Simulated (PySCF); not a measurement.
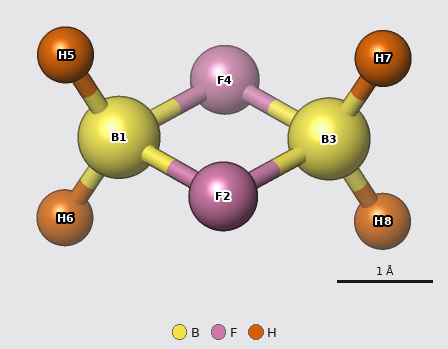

The structure as given in the input (ball-and-stick view, seen at a tilt; atoms are numbered from 1 in the order of the input). Bond lengths as drawn: B–F 1.54 Å and B–H 1.19 Å.

# Geometry relaxation, with input and output: B$_{2}$H$_{4}$F$_{2}$

- system: B$_{2}$H$_{4}$F$_{2}$
- method: HF/6-31G*, RHF (PySCF 2.14.0)

The geometry comes from this level: PBE0-D4/def2-TZVP symmetrised. Figures and captions count atoms from 1; the log counts them from 0 in places.

### Input file (input.py)
```python
import numpy
from pyscf import gto, symm
from pyscf.hessian import thermo
from pyscf.geomopt.geometric_solver import kernel as optimise

mol = gto.M(
    atom='''
B     -0.488168     0.947220    -0.293666
F      0.637144     0.535967     0.670747
B      0.487837    -0.947279     0.294028
F     -0.636956    -0.535933    -0.670953
H     -0.042892     1.550738    -1.217938
H     -1.447392     1.302444     0.314163
H      1.447392    -1.302444    -0.314163
H      0.042892    -1.550738     1.217938
''',
    basis='6-31g*',
    verbose=3,
    max_memory=1860,
)

calc0 = mol.RHF()
calc0.conv_tol = 1e-10
converged, mol_eq = optimise(calc0, maxsteps=80)
print('converged:', converged)
print(mol_eq.tostring())

calc0.reset(mol_eq)
mol = mol_eq
calc0.kernel()
etot = calc0.e_tot
print(f'total energy: {etot:.8f} hartree')
hess = calc0.Hessian().kernel()
modes = thermo.harmonic_analysis(mol, hess)
print('frequencies (1/cm)', numpy.round(modes['freq_wavenumber'], 1))
symm.geom.TOLERANCE = 1e-3  # for the symmetry number
th = thermo.thermo(calc0, modes['freq_au'], 298.15, 101325)
thermo.dump_thermo(mol, th)
```

Run on 1 thread of Intel Xeon @ 2.50GHz (Skylake/Cascade Lake), 64 GiB of memory available, shared host.

Run as:
```bash
OMP_NUM_THREADS=1 python input.py
```

### The program's output
```
#|     Arguments passed to driver run_optimizer():      |#
customengine              <pyscf.geomopt.geometric_solver.PySCFEngine object>
maxiter                   80
----------------------------------------------------------
Custom engine selected.
Bonds will be generated from interatomic distances less than 1.20 times sum of covalent radii
24 internal coordinates being used (instead of 24 Cartesians)
Internal coordinate system (atoms numbered from 1):
Distance 1-2
Distance 1-4
Distance 1-5
Distance 1-6
Distance 2-3
Distance 3-4
Distance 3-7
Distance 3-8
Angle 2-1-4
Angle 2-1-5
Angle 2-1-6
Angle 4-1-5
Angle 4-1-6
Angle 5-1-6
Angle 1-2-3
Angle 2-3-4
Angle 2-3-7
Angle 2-3-8
Angle 4-3-7
Angle 4-3-8
Angle 7-3-8
Angle 1-4-3
Dihedral 4-1-2-3
Dihedral 5-1-2-3
Dihedral 6-1-2-3
Dihedral 2-1-4-3
Dihedral 5-1-4-3
Dihedral 6-1-4-3
Dihedral 1-2-3-4
Dihedral 1-2-3-7
Dihedral 1-2-3-8
Dihedral 2-3-4-1
Dihedral 7-3-4-1
Dihedral 8-3-4-1
Translation-X 1-8
Translation-Y 1-8
Translation-Z 1-8
Rotation-A 1-8
Rotation-B 1-8
Rotation-C 1-8
<class 'geometric.internal.Distance'> : 8
<class 'geometric.internal.Angle'> : 14
<class 'geometric.internal.Dihedral'> : 12
<class 'geometric.internal.TranslationX'> : 1
<class 'geometric.internal.TranslationY'> : 1
<class 'geometric.internal.TranslationZ'> : 1
<class 'geometric.internal.RotationA'> : 1
<class 'geometric.internal.RotationB'> : 1
<class 'geometric.internal.RotationC'> : 1
> ===== Optimization Info: ====
> Job type: Energy minimization
> Maximum number of optimization cycles: 80
> Initial / maximum trust radius (Angstrom): 0.100 / 0.300
> Convergence Criteria:
> Will converge when all 5 criteria are reached:
>  |Delta-E| < 1.00e-06
>  RMS-Grad  < 3.00e-04
>  Max-Grad  < 4.50e-04
>  RMS-Disp  < 1.20e-03
>  Max-Disp  < 1.80e-03
> === End Optimization Info ===

Geometry optimization cycle 1
Cartesian coordinates (Angstrom)
 Atom        New coordinates             dX        dY        dZ
   B  -0.488168   0.947220  -0.293666    0.000000  0.000000  0.000000
   F   0.637144   0.535967   0.670747   -0.000000  0.000000  0.000000
   B   0.487837  -0.947279   0.294028    0.000000  0.000000  0.000000
   F  -0.636956  -0.535933  -0.670953    0.000000  0.000000  0.000000
   H  -0.042892   1.550738  -1.217938    0.000000  0.000000  0.000000
   H  -1.447392   1.302444   0.314163    0.000000  0.000000  0.000000
   H   1.447392  -1.302444  -0.314163    0.000000  0.000000  0.000000
   H   0.042892  -1.550738   1.217938    0.000000  0.000000  0.000000

WARN: Mole.unit (angstrom) is changed to Bohr

converged SCF energy = -250.62759164372
--------------- RHF_Scanner gradients ---------------
         x                y                z
0 B     0.0063366040    -0.0104150441     0.0044984488
1 F     0.0026916146    -0.0001726718     0.0023473102
2 B    -0.0067073983     0.0103490529    -0.0040932586
3 F    -0.0026013942     0.0001889922    -0.0024462682
4 H     0.0014943345     0.0021192040    -0.0048647794
5 H    -0.0048030658     0.0009589466     0.0020451298
6 H     0.0049669227    -0.0009770488    -0.0021834737
7 H    -0.0013776175    -0.0020514309     0.0046968911
----------------------------------------------
cycle 1: E = -250.627591644  dE = -250.628  norm(grad) = 0.0219181
Step    0 : Gradient = 7.749e-03/1.299e-02 (rms/max) Energy = -250.6275916437
Hessian Eigenvalues: 2.30000e-02 5.00000e-02 5.00000e-02 ... 2.79634e-01 2.86937e-01 2.87322e-01

Geometry optimization cycle 2
Cartesian coordinates (Angstrom)
 Atom        New coordinates             dX        dY        dZ
   B  -0.497694   0.956277  -0.301224   -0.009526  0.009057 -0.007558
   F   0.627780   0.538020   0.662551   -0.009364  0.002053 -0.008196
   B   0.497651  -0.956285   0.301272    0.009814 -0.009006  0.007244
   F  -0.627646  -0.537996  -0.662697    0.009310 -0.002063  0.008256
   H  -0.050021   1.558745  -1.210444   -0.007129  0.008007  0.007494
   H  -1.442061   1.312488   0.308185    0.005331  0.010044 -0.005978
   H   1.442016  -1.312661  -0.308016   -0.005376 -0.010217  0.006147
   H   0.049832  -1.558613   1.210531    0.006940 -0.007875 -0.007407
converged SCF energy = -250.62814672777
--------------- RHF_Scanner gradients ---------------
         x                y                z
0 B     0.0007520493    -0.0019000500     0.0003858173
1 F    -0.0010741238    -0.0001333361    -0.0010166008
2 B    -0.0007561100     0.0018990808    -0.0003810464
3 F     0.0010841031     0.0001352967     0.0010054099
4 H    -0.0000485361    -0.0000304144     0.0005390088
5 H     0.0005226535     0.0000777480    -0.0000907222
6 H    -0.0005294590    -0.0000717207     0.0000914635
7 H     0.0000494231     0.0000233957    -0.0005333301
----------------------------------------------
cycle 2: E = -250.628146728  dE = -0.000555084  norm(grad) = 0.00377094
Step    1 : Displace = 1.346e-02/1.516e-02 (rms/max) Trust = 1.000e-01 (=) Grad = 1.333e-03/2.080e-03 (rms/max) E (change) = -250.6281467278 (-5.551e-04) Quality = 1.007
Hessian Eigenvalues: 2.30000e-02 5.00000e-02 5.00000e-02 ... 2.79634e-01 2.85665e-01 3.08999e-01

Geometry optimization cycle 3
Cartesian coordinates (Angstrom)
 Atom        New coordinates             dX        dY        dZ
   B  -0.498325   0.959782  -0.301256   -0.000630  0.003505 -0.000031
   F   0.628830   0.536373   0.663291    0.001051 -0.001647  0.000740
   B   0.498303  -0.959786   0.301280    0.000651 -0.003501  0.000008
   F  -0.628739  -0.536357  -0.663390   -0.001093  0.001639 -0.000693
   H  -0.051527   1.560841  -1.212506   -0.001507  0.002096 -0.002061
   H  -1.444541   1.314387   0.307217   -0.002480  0.001899 -0.000968
   H   1.444524  -1.314580  -0.307048    0.002508 -0.001919  0.000969
   H   0.051332  -1.560685   1.212568    0.001500 -0.002072  0.002037
converged SCF energy = -250.628170914483
--------------- RHF_Scanner gradients ---------------
         x                y                z
0 B     0.0003565375    -0.0004935234     0.0002356161
1 F    -0.0003737215    -0.0003472121    -0.0003970104
2 B    -0.0003453722     0.0004953501    -0.0002475916
3 F     0.0003718126     0.0003469805     0.0003989331
4 H    -0.0001484646     0.0000083969     0.0000634780
5 H     0.0000411722     0.0000426674    -0.0001441705
6 H    -0.0000462448    -0.0000427924     0.0001488942
7 H     0.0001442809    -0.0000098669    -0.0000581487
----------------------------------------------
cycle 3: E = -250.628170914  dE = -2.41867e-05  norm(grad) = 0.00133741
Step    2 : Displace = 3.108e-03/3.563e-03 (rms/max) Trust = 1.414e-01 (+) Grad = 4.728e-04/6.528e-04 (rms/max) E (change) = -250.6281709145 (-2.419e-05) Quality = 1.166
Hessian Eigenvalues: 2.29998e-02 5.00000e-02 5.00000e-02 ... 2.73483e-01 2.79634e-01 2.95966e-01

Geometry optimization cycle 4
Cartesian coordinates (Angstrom)
 Atom        New coordinates             dX        dY        dZ
   B  -0.498874   0.960401  -0.301651   -0.000549  0.000619 -0.000395
   F   0.629161   0.536920   0.663707    0.000331  0.000547  0.000416
   B   0.498844  -0.960406   0.301683    0.000541 -0.000621  0.000403
   F  -0.629094  -0.536908  -0.663781   -0.000355 -0.000551 -0.000390
   H  -0.051182   1.561218  -1.212891    0.000345  0.000377 -0.000385
   H  -1.444944   1.314667   0.307623   -0.000404  0.000280  0.000407
   H   1.444928  -1.314825  -0.307480    0.000404 -0.000245 -0.000432
   H   0.051017  -1.561092   1.212944   -0.000315 -0.000407  0.000377
converged SCF energy = -250.62817341834
--------------- RHF_Scanner gradients ---------------
         x                y                z
0 B     0.0000957289    -0.0001001598     0.0000703685
1 F    -0.0000583800     0.0000154851    -0.0000505487
2 B    -0.0000945426     0.0001002957    -0.0000715700
3 F     0.0000578911    -0.0000155238     0.0000510136
4 H    -0.0000326574     0.0000730549    -0.0000283272
5 H    -0.0000424117     0.0000700197    -0.0000166058
6 H     0.0000427000    -0.0000712679     0.0000173613
7 H     0.0000316718    -0.0000719039     0.0000283082
----------------------------------------------
cycle 4: E = -250.628173418  dE = -2.50386e-06  norm(grad) = 0.000298374
Step    3 : Displace = 7.482e-04/9.176e-04 (rms/max) Trust = 2.000e-01 (+) Grad = 1.055e-04/1.554e-04 (rms/max) E (change) = -250.6281734183 (-2.504e-06) Quality = 1.096
Hessian Eigenvalues: 2.29989e-02 5.00000e-02 5.00000e-02 ... 2.79634e-01 2.89257e-01 2.98749e-01

Geometry optimization cycle 5
Cartesian coordinates (Angstrom)
 Atom        New coordinates             dX        dY        dZ
   B  -0.498910   0.960424  -0.301677   -0.000036  0.000023 -0.000026
   F   0.629277   0.536915   0.663827    0.000115 -0.000005  0.000120
   B   0.498877  -0.960430   0.301713    0.000033 -0.000024  0.000030
   F  -0.629224  -0.536905  -0.663884   -0.000131  0.000003 -0.000104
   H  -0.050908   1.560867  -1.212897    0.000274 -0.000352 -0.000006
   H  -1.444872   1.314311   0.307813    0.000072 -0.000356  0.000189
   H   1.444851  -1.314439  -0.307688   -0.000078  0.000386 -0.000208
   H   0.050767  -1.560767   1.212949   -0.000250  0.000325  0.000005
converged SCF energy = -250.628173620144
--------------- RHF_Scanner gradients ---------------
         x                y                z
0 B     0.0000358877     0.0000206935     0.0000368421
1 F    -0.0000075318     0.0000363821    -0.0000017817
2 B    -0.0000364421    -0.0000208285    -0.0000361940
3 F     0.0000082741    -0.0000362270     0.0000009408
4 H    -0.0000167875     0.0000133676    -0.0000065622
5 H    -0.0000100948     0.0000140688    -0.0000134506
6 H     0.0000102425    -0.0000145185     0.0000136960
7 H     0.0000164518    -0.0000129380     0.0000065096
----------------------------------------------
cycle 5: E = -250.62817362  dE = -2.01804e-07  norm(grad) = 0.000104301
```

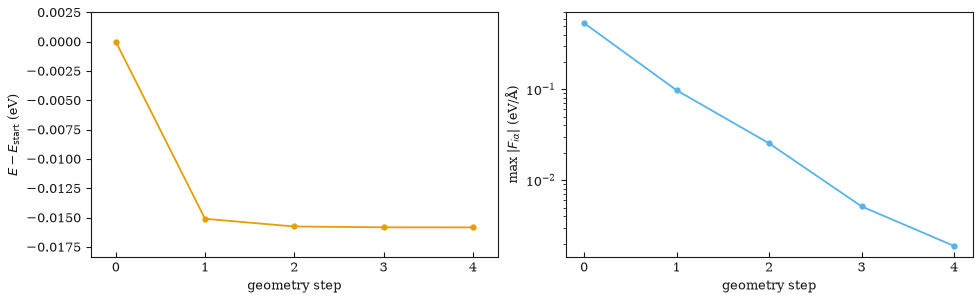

Progress of the relaxation, step by step (steps are counted from 0).

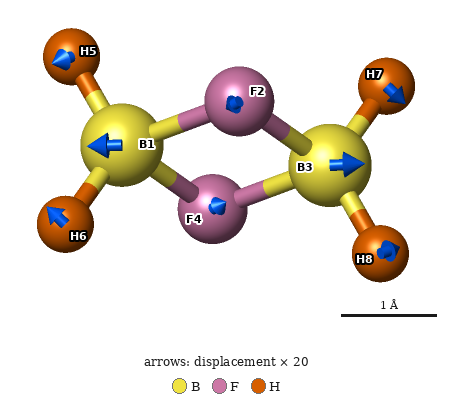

The starting structure with the displacements as blue arrows, magnified 20 times (ball-and-stick view, seen at a tilt). The two geometries are laid on each other by the best rigid fit. The energy falls by 0.016 eV in 4 geometry steps. The largest force component goes from 0.54 to 0.0019 eV/Å. The largest moves after the best rigid fit, 0.019 Å, are those of B1 and B3. By element the largest moves are B 0.019 Å, H 0.014 Å, F 0.011 Å. Among the contacts that change: B1–H5 1.190 → 1.180 Å, B1–F4 1.538 → 1.546 Å, B1–F2 1.538 → 1.544 Å. (Atoms are counted from 1 in the order of the input.)

```
Step    4 : Displace = 3.150e-04/4.458e-04 (rms/max) Trust = 2.828e-01 (+) Grad = 3.688e-05/5.544e-05 (rms/max) E (change) = -250.6281736201 (-2.018e-07) Quality = 1.239
Hessian Eigenvalues: 2.29989e-02 5.00000e-02 5.00000e-02 ... 2.79634e-01 2.89257e-01 2.98749e-01
Converged! =D

converged: True
B          -0.49890995        0.96042448       -0.30167718
F           0.62927684        0.53691456        0.66382718
B           0.49887715       -0.96043028        0.30171304
F          -0.62922449       -0.53690520       -0.66388434
H          -0.05090810        1.56086684       -1.21289656
H          -1.44487230        1.31431068        0.30781265
H           1.44485060       -1.31443894       -0.30768792
H           0.05076726       -1.56076714        1.21294912
converged SCF energy = -250.628173620145
total energy: -250.62817362 hartree
frequencies (1/cm) [ 148.3  266.   613.1  694.   759.5  830.1  874.9  904.8  985.8 1059.7
 1180.1 1291.8 1326.1 1362.8 2770.5 2790.7 2882.2 2890.2]
temperature 298.1500 [K]
pressure 101325.00 [Pa]
Rotational constants [GHz] 11.73770 10.73099 6.20483
Symmetry number 2
Zero-point energy (ZPE) 0.05383 [Eh]   141341.296 [J/mol]
                           tot       elec      trans        rot        vib
Entropy [J/mol/K]       278.636      0.000    160.545     92.707     25.384
Cv [J/mol/K]             63.324      0.000     12.472     12.472     38.380
Cp [J/mol/K]             71.638      0.000     20.786     12.472     38.380
Internal energy [J/mol]                      3718.434   3718.434 145985.279
Internal energy [Eh]   -250.56974  -250.62817
Enthalpy [J/mol]                             6197.391   3718.434 145985.279
Enthalpy [Eh]          -250.56879
Gibbs free energy [J/mol]                  -41669.249 -23922.041 138417.184
Gibbs free energy [Eh] -250.60044
```

### Trajectory as extended XYZ (Å, eV, eV/Å), 5 frames, from step=0 to step=4
```
8
Properties=species:S:1:pos:R:3:forces:R:3 step=0 energy=-6819.92420
B    -0.4882    0.9472   -0.2937   -0.3258   0.5356  -0.2313
F     0.6371    0.5360    0.6707   -0.1384   0.0089  -0.1207
B     0.4878   -0.9473    0.2940    0.3449  -0.5322   0.2105
F    -0.6370   -0.5359   -0.6710    0.1338  -0.0097   0.1258
H    -0.0429    1.5507   -1.2179   -0.0768  -0.1090   0.2502
H    -1.4474    1.3024    0.3142    0.2470  -0.0493  -0.1052
H     1.4474   -1.3024   -0.3142   -0.2554   0.0502   0.1123
H     0.0429   -1.5507    1.2179    0.0708   0.1055  -0.2415
8
Properties=species:S:1:pos:R:3:forces:R:3 step=1 energy=-6819.93930
B    -0.4977    0.9563   -0.3012   -0.0387   0.0977  -0.0198
F     0.6278    0.5380    0.6626    0.0552   0.0069   0.0523
B     0.4977   -0.9563    0.3013    0.0389  -0.0977   0.0196
F    -0.6276   -0.5380   -0.6627   -0.0557  -0.0070  -0.0517
H    -0.0500    1.5587   -1.2104    0.0025   0.0016  -0.0277
H    -1.4421    1.3125    0.3082   -0.0269  -0.0040   0.0047
H     1.4420   -1.3127   -0.3080    0.0272   0.0037  -0.0047
H     0.0498   -1.5586    1.2105   -0.0025  -0.0012   0.0274
8
Properties=species:S:1:pos:R:3:forces:R:3 step=2 energy=-6819.93996
B    -0.4983    0.9598   -0.3013   -0.0183   0.0254  -0.0121
F     0.6288    0.5364    0.6633    0.0192   0.0179   0.0204
B     0.4983   -0.9598    0.3013    0.0178  -0.0255   0.0127
F    -0.6287   -0.5364   -0.6634   -0.0191  -0.0178  -0.0205
H    -0.0515    1.5608   -1.2125    0.0076  -0.0004  -0.0033
H    -1.4445    1.3144    0.3072   -0.0021  -0.0022   0.0074
H     1.4445   -1.3146   -0.3070    0.0024   0.0022  -0.0077
H     0.0513   -1.5607    1.2126   -0.0074   0.0005   0.0030
8
Properties=species:S:1:pos:R:3:forces:R:3 step=3 energy=-6819.94003
B    -0.4989    0.9604   -0.3017   -0.0049   0.0052  -0.0036
F     0.6292    0.5369    0.6637    0.0030  -0.0008   0.0026
B     0.4988   -0.9604    0.3017    0.0049  -0.0052   0.0037
F    -0.6291   -0.5369   -0.6638   -0.0030   0.0008  -0.0026
H    -0.0512    1.5612   -1.2129    0.0017  -0.0038   0.0015
H    -1.4449    1.3147    0.3076    0.0022  -0.0036   0.0009
H     1.4449   -1.3148   -0.3075   -0.0022   0.0037  -0.0009
H     0.0510   -1.5611    1.2129   -0.0016   0.0037  -0.0015
8
Properties=species:S:1:pos:R:3:forces:R:3 step=4 energy=-6819.94004
B    -0.4989    0.9604   -0.3017   -0.0018  -0.0011  -0.0019
F     0.6293    0.5369    0.6638    0.0004  -0.0019   0.0001
B     0.4989   -0.9604    0.3017    0.0019   0.0011   0.0019
F    -0.6292   -0.5369   -0.6639   -0.0004   0.0019   0.0000
H    -0.0509    1.5609   -1.2129    0.0009  -0.0007   0.0003
H    -1.4449    1.3143    0.3078    0.0005  -0.0007   0.0007
H     1.4449   -1.3144   -0.3077   -0.0005   0.0007  -0.0007
H     0.0508   -1.5608    1.2129   -0.0008   0.0007  -0.0003
```

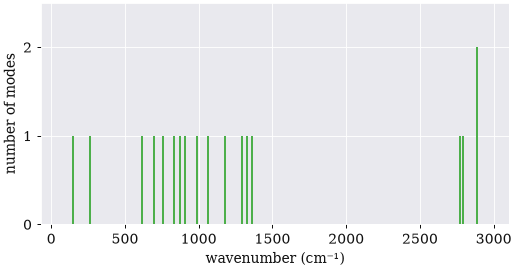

Harmonic vibrational wavenumbers from the force constants; neighbouring modes closer than 12 cm⁻¹ are counted in one stick. 18 modes from 148 to 2890 cm⁻¹, none imaginary.

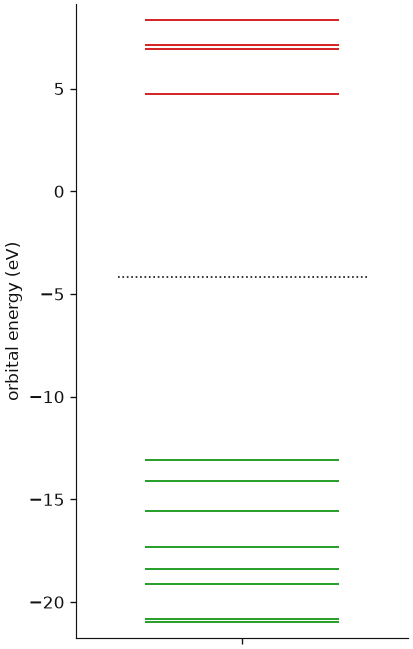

Orbital energies near the frontier; the dotted line parts filled from empty levels, and levels within 0.02 eV of each other stand side by side. Highest filled −13.10 eV, lowest empty 4.75 eV, 17.85 eV apart.

### Results in brief

- outcome: converged
- total energy: −250.628174 hartree
- basis functions: 64
- HOMO: −13.10 eV
- LUMO: 4.75 eV
- zero-point energy: 0.053834 hartree
- dipole moment: 0.00 D
- wavenumbers, lowest and highest: 148 and 2890 cm⁻¹
- wall time: 54 s
- peak memory: 0.16 GiB
